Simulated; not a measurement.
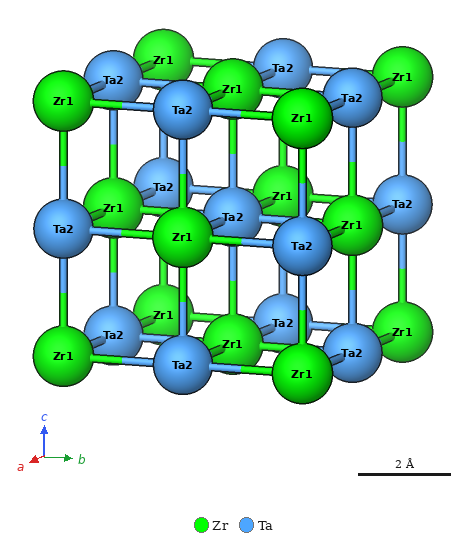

*The structure as given in the input (ball-and-stick view of the cell 4 times as large as that of the calculation, set on its symmetry axes, seen slightly off an axis; atoms are numbered from 1 in the order of the input).*

Near neighbours in the crystal (not all of them lie inside the picture): Zr has 6 Ta at 2.83 Å; Ta has 6 Zr at 2.83 Å.

ZrTa: single-point calculation

- system: ZrTa (Fm-3m, 2 atoms in the cell)
- method: DFT, PBE, plane waves, PAW, no spin polarisation

The structure was made by swapping elements on the sites of another compound; it need not be a known phase. Figures and captions count atoms from 1; the log counts them from 0 in places.

Input:
```yaml
crystal:
  lattice:
    - [0.0, 2.8308223233, 2.8308223233]
    - [2.8308223233, 0.0, 2.8308223233]
    - [2.8308223233, 2.8308223233, 0.0]
  atoms:
    - { symbol: Zr, position: [0.0, 0.0, 0.0] }
    - { symbol: Ta, position: [0.5, 0.5, 0.5] }
basis:
  ecutwfc: 420
kpoints:
  mp_grid: { grid: [18, 18, 18] }
hamiltonian:
  xc: pbe
scf:
  occupations: { method: gaussian, width: 0.1 }
  algorithm: density_mixing
  n_extra_bands: 2
output:
  forces: true
  eigenvalues: true
  stress: true
```

Hardware: 1 thread of AMD EPYC (Zen 3), 192 GiB of memory available, shared host.

Command:
```bash
dft run input.yaml --threads 1 --pin off --max-ram 2560MiB --backend cpu --events-out ev --progress --plain --runs-dir out
```

Output:
```
scf.n_extra_bands = 2 over 13 filled bands (N_el = 25.0): the run solves 15 bands
Engine: dft, x86_64-unknown-linux-gnu
Pseudopotentials: kind: paw
Pseudopotential: Zr, paw, valence charge 12, recommended cutoff 420 eV (normal), Zr.paw
Pseudopotential: Ta, paw, valence charge 13, recommended cutoff 420 eV (normal), Ta.paw
Functional definition: PBE
  parameter kappa = 0.804
  parameter beta = 0.06672455060314922
  exchange = pbe_x(kappa = kappa, mu = beta*pi^2/3)
  correlation = pbe_c(beta = beta)
Crystal: 2 atoms, lattice volume = 45.370 Å³
Basis set: ecut = 420 eV, 893 PW (Γ), exchange–correlation on 54×54×54 points (8 copies of the dense FFT grid, shifted against one another)
Bands: 15, of which v1, the nominal top of the filled ones, is band 13 counted from 1 (12 counted from 0)
Symmetry: 48 space group operations
Space group: Fm-3m (ITA 225), of the structure as read, at distance tolerance 3.6e-5 Å
k-points: 195 of 5832
Non-local potential: Zr, projectors of the file, l = 0: 3, l = 1: 2, l = 2: 2, l = 3: 2
Non-local potential: Ta, projectors of the file, l = 0: 3, l = 1: 2, l = 2: 2, l = 3: 1
PAW form: soft (Blöchl's): semilocal exchange-correlation on the pseudo side does not see the compensation charge
PAW one-centre angular grid: Zr, 590 points (default); XC on 64 Gauss nodes
PAW one-centre angular grid: Ta, 590 points (default); XC on 64 Gauss nodes
Initial density: superposition of atomic densities (neutral atoms: chi_scale 0, normalization atom), corrected by the library's trained network
Initial wavefunctions: pseudopotential atomic-orbital guess
Functional: x = pbe(κ = 0.804, μ = 0.2195149727645171), c = pbe(β = 0.06672455060314922)
SCF iter   1: F=—  HF=-14113.796534 eV  |F-HF|=—  |Δ(HF+E_count)|=         —  Δρ=5.14e-3  dr2=2.19e-2  ethr=1.77e-3  ⟨swp⟩=4.8  Hψ=13182  notcnv=0
preconditioner: auto → Kerker (q_TF=auto, 2.470 Å⁻¹)  [metal: Δε(μ)=0.006 eV  Ē_g=2.973 eV  σ=0.100 eV  W_gap=0.04  n_scr=14 (ndim 8)  ℏωp=16.5 eV  f_vac=0.000  D(μ)=4.07/eV (n_scr^D=58)]
SCF iter   2: F=—  HF=-14113.793531 eV  |F-HF|=—  |Δ(HF+E_count)|=   3.00e-3  Δρ=1.85e-3  dr2=2.01e-3  ethr=8.75e-5  ⟨swp⟩=1.7  Hψ=4748  notcnv=0
SCF iter   3: F=—  HF=-14113.793367 eV  |F-HF|=—  |Δ(HF+E_count)|=   1.64e-4  Δρ=9.85e-4  dr2=6.04e-4  ethr=8.06e-6  ⟨swp⟩=1.7  Hψ=3356  notcnv=0
SCF iter   4: F=—  HF=-14113.793308 eV  |F-HF|=—  |Δ(HF+E_count)|=   5.84e-5  Δρ=1.91e-4  dr2=1.37e-5  ethr=2.42e-6  ⟨swp⟩=2.0  Hψ=3814  notcnv=0
SCF iter   5: F=—  HF=-14113.793308 eV  |F-HF|=—  |Δ(HF+E_count)|=   5.55e-7  Δρ=2.45e-5  dr2=1.67e-7  ethr=5.49e-8  ⟨swp⟩=1.7  Hψ=3893  notcnv=0
SCF iter   6: F=-14113.793308 eV  HF=-14113.793308 eV  |F-HF|=1.66e-8  |Δ(HF+E_count)|=   1.18e-7  Δρ=6.59e-6  dr2=2.73e-8  ethr=4.00e-10  ⟨swp⟩=4.9  Hψ=12612  notcnv=0
SCF 1 converged in 6 iterations: F = -14113.793308 eV  dr2 = 2.73e-8
  greatest PAW one-centre occupation: 0.999 electrons in one spin orbital (limit 2), on the Ta atom at site 1 (counted from 0), in its partial waves of l = 0
SCF converged after 6 iterations
Free energy (F): -14113.793308 eV
Harris-Foulkes:  -14113.793308 eV  (|F-HF|=1.66e-8)
Internal energy: -14113.772969 eV  (E = F + TS)
E sigma→0 (E₀):  -14113.783138 eV
Entropy (-TS):   -0.020339 eV (-10.169 meV/atom)
Fermi energy:    14.122609 eV
--- Per-component energies (eV) ---
  E_band       = -254.502142
  E_kinetic    = 698.305843
  E_local      = -1381.668576  (includes V_loc(G=0)·N_el)
  E_nonlocal   = 97.420145
  E_hartree    = 458.823271
  E_xc         = -378.516326
  E_vxc        = -392.949157  (∫ρ·V_xc dr)
  E_paw        = -11350.824079  (= ΣΔE_a)
  E_vpaw       = -193.259321  (= ΣTr[D̂ρ^β])
  E_aug_tail   = 0.000180  (compensation charges beyond the density's cutoff)
  E_ewald      = -2257.313426
  E_smearing   = -0.020339  (= −TS)
  E_closure    = -0.000000  (closes the sum)
  Σ components = -14113.793308   (vs F -14113.793308, Δ=0.00e0)
--- Forces (eV/Å), atoms counted from 1 ---
  atom   1  Zr    -0.00000000     0.00000000     0.00000000
  atom   2  Ta     0.00000000    -0.00000000     0.00000000
  max |Σ_I F_I| component: 4.33e-29 eV/Å
--- Stress (GPa, compression-positive) ---
       -0.017356      -0.000000       0.000000
       -0.000000      -0.017356       0.000000
        0.000000      -0.000000      -0.017356
  P = ⅓ Tr σ = -0.0174 GPa (-0.174 kbar)
--- Band table (eV; the first three rows and the last of 195) ---
  k-point 0: bands = ["-53.4204", "-33.8953", "-19.9669", "-19.9669", "-19.9669", "-11.9463", "-11.9463", "-11.9463", "8.0872", "12.0783", "12.0783", "12.3080", "12.3080", "12.3080", "20.0024"]
  k-point 1: bands = ["-53.4204", "-33.8953", "-19.9674", "-19.9668", "-19.9668", "-11.9513", "-11.9485", "-11.9485", "8.1518", "12.1201", "12.1201", "12.2987", "12.3507", "12.3507", "19.8969"]
  k-point 2: bands = ["-53.4203", "-33.8951", "-19.9687", "-19.9666", "-19.9666", "-11.9656", "-11.9546", "-11.9546", "8.3434", "12.2446", "12.2446", "12.2754", "12.4779", "12.4779", "19.5952"]
  k-point 194: bands = ["-53.4185", "-33.8885", "-20.0166", "-20.0101", "-19.9689", "-12.0377", "-11.9925", "-11.9860", "11.8743", "12.0936", "12.4375", "12.9282", "14.5585", "15.6702", "16.4799"]
```

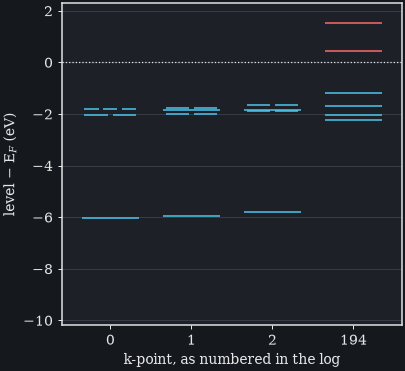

*Kohn–Sham levels near the Fermi level (dotted) at the few k-points that the log prints; levels within 0.02 eV of each other stand side by side.*

The system is metallic on the full mesh.

Results in brief:

```csv
quantity,value
outcome,converged
space group (tolerance 0.01 Å),Fm-3m (225)
electrons treated,25
free energy,−14113.7933 eV
Fermi energy,14.123 eV
gap on the k-point mesh,none (metallic)
pressure,−0.02 GPa
largest force (length of the vector),under 0.001 eV/Å
wall time,12 s
peak memory,0.45 GiB
```

Settings chosen away from the usual ones: scf.algorithm set to density_mixing; scf.n_extra_bands set to 2. Spin–orbit coupling is left out, which matters for Ta.
